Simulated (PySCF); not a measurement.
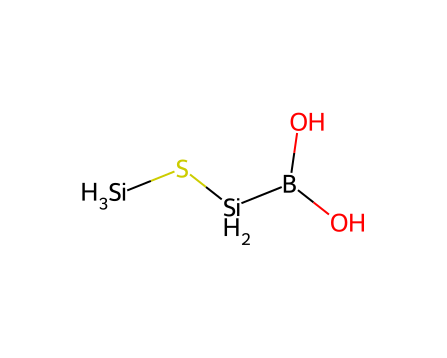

The picture comes from a calculation with PySCF.

2D structure.

> Transcribe the drawing into SMILES.

OB(O)[SiH2]S[SiH3]

> What is the molecular formula?

BH7O2SSi2.

The PBE0-D3(BJ)/def2-SVP geometry optimisation behind this (13 atoms in its input) took 36 s on one thread (processor not recorded).
